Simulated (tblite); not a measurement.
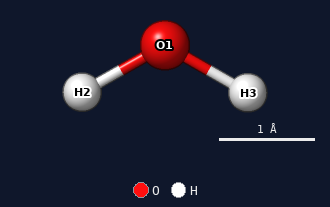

The structure (ball-and-stick view, seen on its broad side; atoms are numbered from 1 in the order of the input). Bond lengths as drawn: H–O 1.01 Å.

# H2O (charge +1): frequency calculation

H2O, charge +1, multiplicity 2, SMILES [OH2+], computed with GFN2-xTB harmonic vibrations, gas phase (tblite 0.8.0).

The input:
```
{"job": {"kind": "ir", "xc": "GFN2-xTB", "basis": "xTB"}, "charge": 1, "multiplicity": 2}
O     -1.127625    -0.083585     0.029761
H     -1.801811    -0.024941     0.773113
H     -1.408122    -0.361523    -0.894728
```

The first line tells a small driver script what to run in tblite; the rest is the geometry in Å.

Run as:
```bash
OMP_NUM_THREADS=1 python <driver script> task.json out
```

Output:
```
mode    cm-1     km/mol
  1    1009.3    351.00
  2    2957.3    595.55
  3    2992.5    124.35
ZPE 41.624  H(298)-E 51.634  G(298)-E -6.525 kJ/mol  S 195.06 J/(mol K)
```

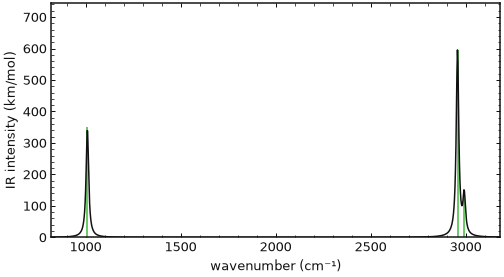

Harmonic infrared spectrum, unscaled: sticks (degenerate modes added up, dark ones marked on the axis) with a Lorentzian envelope of 16 cm⁻¹ full width, scaled to the tallest stick. 3 modes from 1009 to 2992 cm⁻¹, none imaginary. The strongest line is at 2957 cm⁻¹ (596 km/mol). All modes, in cm⁻¹ (km/mol): 1009 (351), 2957 (596), 2992 (124).

Results in brief:

- outcome: converged
- total energy: −119.8287 eV
- zero-point energy: 9.9480 kcal/mol
- hardware: 1 CPU thread, shared host
- peak memory: 0.38 GiB

Run time: a run of the GFN2-xTB harmonic vibrations calculation behind this (3 atoms in its input) took 0.05 s on one thread of Arm Neoverse V1. The machine was shared with other jobs, which can slow a run.
